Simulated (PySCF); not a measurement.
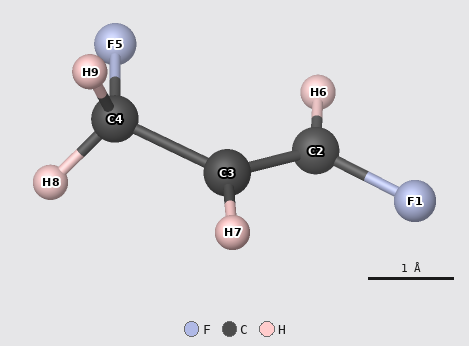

Figure 1. The structure (ball-and-stick view, seen at a tilt; atoms are numbered from 1 in the order of the input).

## Excited-state calculation of C3H4F2

The run: excited-state calculation of C3H4F2. Method and program: TDDFT PBE0/def2-SVPD, vertical, gas phase, core orbitals frozen in the response (PySCF 2.14.0).

The geometry comes from this level: GFN2-xTB.

The input:
```
{"job": {"kind": "uv", "xc": "PBE0", "basis": "def2-SVPD", "nstates": 6, "ntriplets": 2}, "charge": 0, "multiplicity": 1}
F      2.553295     0.133072    -0.150707
C      1.256330     0.454696    -0.051471
C      0.314691    -0.469045    -0.051509
C     -1.141717    -0.161394     0.056894
F     -1.374163     1.185130     0.159675
H      1.098764     1.520185     0.025315
H      0.563540    -1.516222    -0.131927
H     -1.682159    -0.511517    -0.831850
H     -1.575020    -0.628912     0.950401
```

The first line tells a small driver script what to run in PySCF; the rest is the geometry in Å.

Hardware: 1 CPU thread, shared host.

Command:
```bash
OMP_NUM_THREADS=1 python <driver script> task.json out
```

The program's output:
```
coarse grid: 7912 points
cycle   1  E = -315.7319787221  dE =  5.387e-01  |g| = 5.182e-01  |ddm| = 3.661e+00
cycle   2  E = -315.6975059931  dE =  3.447e-02  |g| = 7.080e-01  |ddm| = 1.125e+00
cycle   3  E = -315.7792059983  dE = -8.170e-02  |g| = 5.653e-02  |ddm| = 5.661e-01
cycle   4  E = -315.7796810458  dE = -4.750e-04  |g| = 2.398e-02  |ddm| = 8.327e-02
cycle   5  E = -315.7798028789  dE = -1.218e-04  |g| = 8.943e-03  |ddm| = 3.661e-02
cycle   6  E = -315.7798209149  dE = -1.804e-05  |g| = 2.798e-03  |ddm| = 1.278e-02
cycle   7  E = -315.7798228520  dE = -1.937e-06  |g| = 3.166e-04  |ddm| = 3.763e-03
final grid: 78320 points
cycle   8  E = -315.8236443897  dE = -2.213e-05  |g| = 6.587e-03  |ddm| = 6.458e-02
cycle   9  E = -315.8236379994  dE =  6.390e-06  |g| = 9.105e-03  |ddm| = 1.624e-02
cycle  10  E = -315.8236536453  dE = -1.565e-05  |g| = 1.047e-03  |ddm| = 8.455e-03
cycle  11  E = -315.8236538651  dE = -2.198e-07  |g| = 2.016e-04  |ddm| = 1.228e-03
cycle  12  E = -315.8236538718  dE = -6.789e-09  |g| = 1.095e-04  |ddm| = 3.458e-04
cycle  13  E = -315.8236538748  dE = -2.995e-09  |g| = 1.481e-05  |ddm| = 1.418e-04
cycle  14  E = -315.8236538749  dE = -4.786e-11  |g| = 4.253e-06  |ddm| = 2.257e-05
```

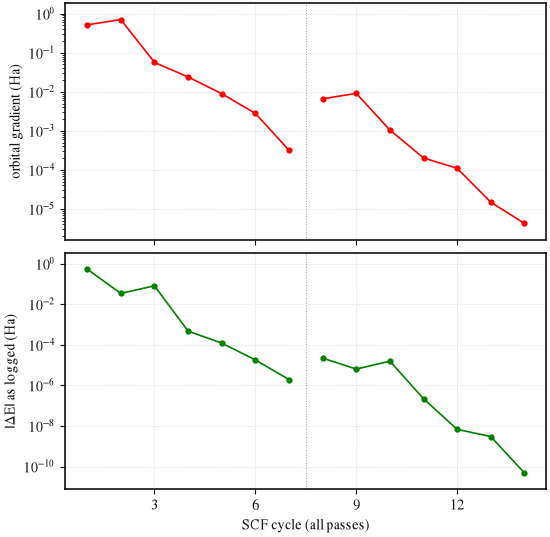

Figure 2. Convergence of the self-consistent field: orbital gradient and size of the energy change against the SCF cycle. The dotted line marks the change from a coarse to the final integration grid. The first 7 cycles use a coarse grid, the final grid takes over at cycle 8, and the field converges after 14 cycles in all.

```
converged SCF energy = -315.8236538749

Static polarisability (au): isotropic 39.305, principal 30.187 37.069 50.660

Singlet excitations
state   eV       nm        f      main configurations
  1   7.1569    173.2   0.00166   H->L+1 0.97
  2   7.4787    165.8   0.01370   H->L+2 0.96
  3   7.5434    164.4   0.37232   H->L 0.95
  4   8.0166    154.7   0.01139   H->L+3 0.95
  5   8.5585    144.9   0.00553   H->L+4 0.93
  6   8.7113    142.3   0.00013   H-1->L 0.86, H-3->L 0.11

Triplet excitations (Tamm-Dancoff, eV): 4.4369 6.9994
```

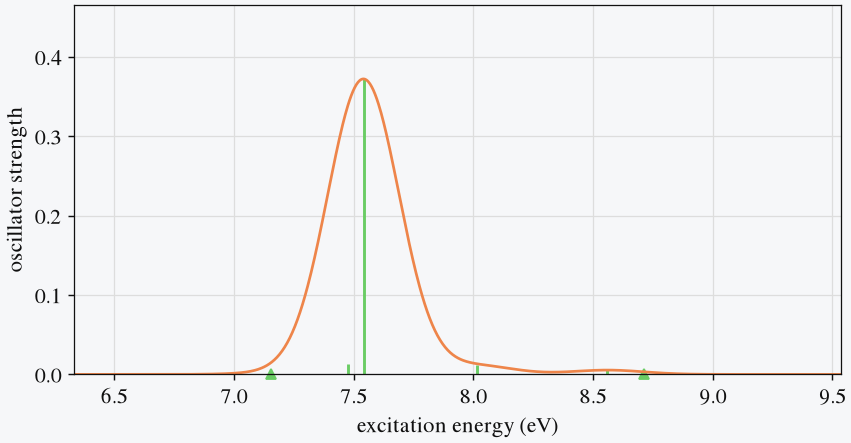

Figure 3. Computed excitations as sticks (degenerate states added up, dark ones marked on the axis), with a Gaussian envelope of 0.35 eV full width at half maximum, scaled to the tallest. Of the 6 states the lowest lies at 7.16 eV (f = 0.002); the strongest line is at 7.54 eV, or 164 nm (f = 0.372).

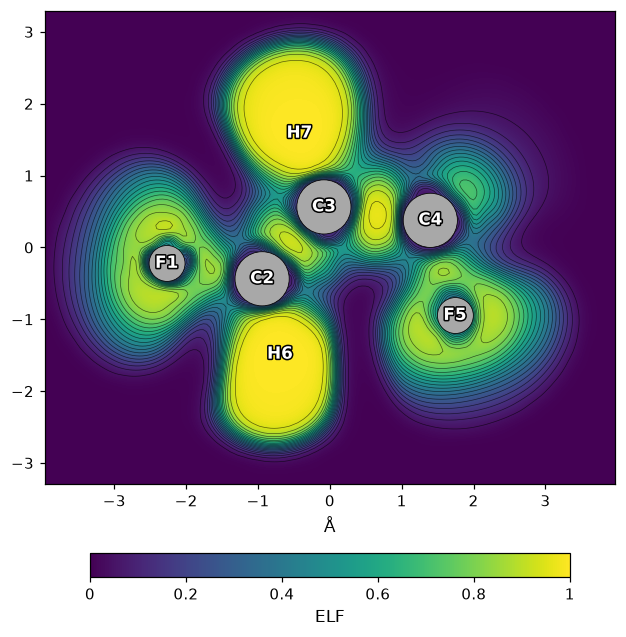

Figure 4. ELF on the plane of atoms F1, C2 and H6. Grey discs, where drawn, cover atomic cores. Atoms in the plane: F, C and H. C–C (1.32 Å): the ELF peaks at about 0.90 between the atoms (a double or triple bond). C–F (1.34 Å): the ELF peaks at about 0.85 between the atoms, which marks a shared but strongly polarised pair. C–H (1.08 Å): the ELF climbs to about 1 towards the hydrogen, as it does in any bond to H (a covalent bond by its length). C–C (1.49 Å): the ELF peaks at about 0.95 between the atoms (localised, shared-pair bonding).

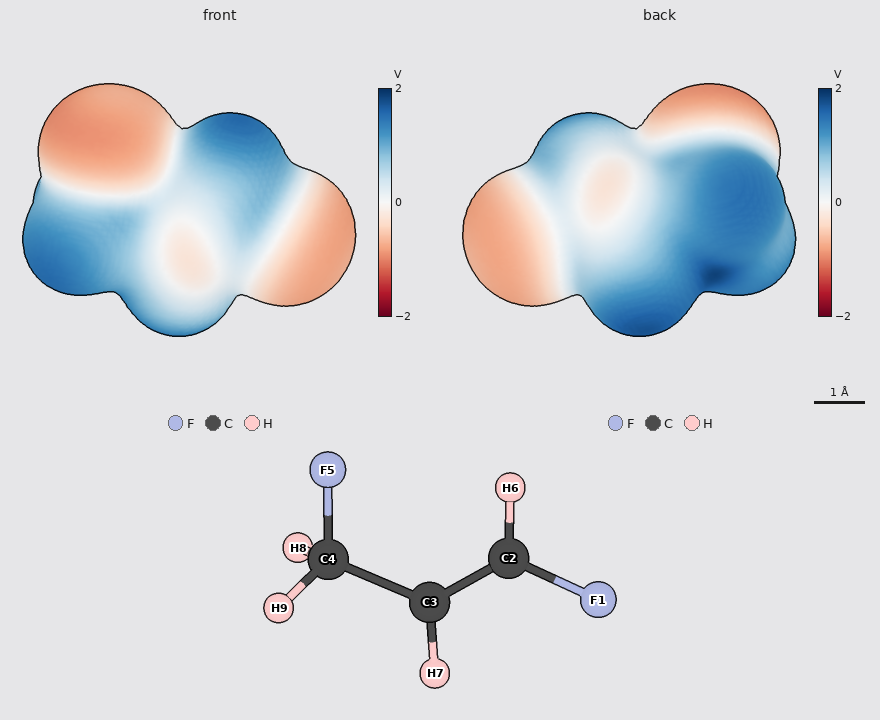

Figure 5. The electrostatic potential painted on the density surface at 0.004 e/bohr³, seen at a tilt and from behind; the colour scale runs from red (negative) to blue (positive). The bare structure is drawn below in the same view. Its dipole moment is 1.76 D.

Summary:

| quantity | value |
| --- | --- |
| outcome | converged |
| total energy | −315.823654 hartree |
| HOMO | −7.64 eV |
| LUMO | 0.16 eV |
| dipole moment | 1.76 D |
| mean polarisability | 39.31 a.u. |
| lowest singlet excitation | 7.16 eV |
| wall time | 11 s |
| peak memory | 0.57 GiB |

Hardware: one thread of Arm Neoverse V1. The machine was shared with other jobs.
